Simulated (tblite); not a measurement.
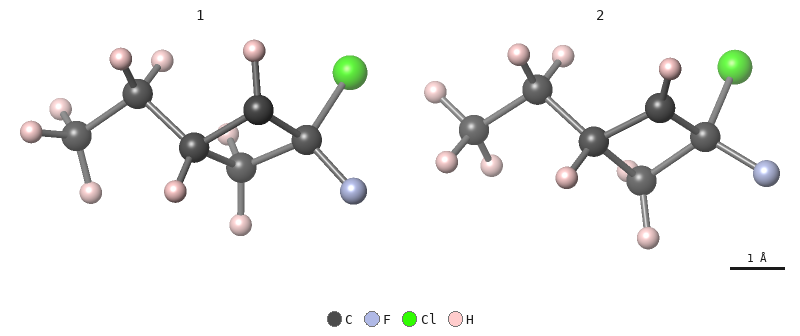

Two geometries of C6H9ClF (multiplicity 2), drawn at one scale. One is the start of a relaxation, the other its converged end. Style: ball-and-stick. Shown at a tilt.

Theory: GFN2-xTB geometry optimisation, gas phase (tblite). 

Question: Which of the two is the end point?

Answer: Structure 2 is the relaxed one. The energy falls by 0.830 eV in 97 geometry steps. The atom that moves furthest after the best rigid fit is an H atom (0.86 Å). By element the largest moves are H 0.86 Å, F 0.46 Å, Cl 0.37 Å, C 0.27 Å. Among the contacts that change: C–C 1.502 → 1.550 Å, C–C 1.503 → 1.457 Å, C–Cl 1.800 → 1.840 Å, C–C 1.494 → 1.531 Å. Among the angles between lasting bonds that change: C–C–H 114.0° → 133.7°, C–C–H 114.6° → 132.2°, F–C–Cl 113.2° → 104.6°. Groups turn about C–C by about 40°. The run took 0.73 s on 1 thread of Arm Neoverse V1, with other jobs on the host.
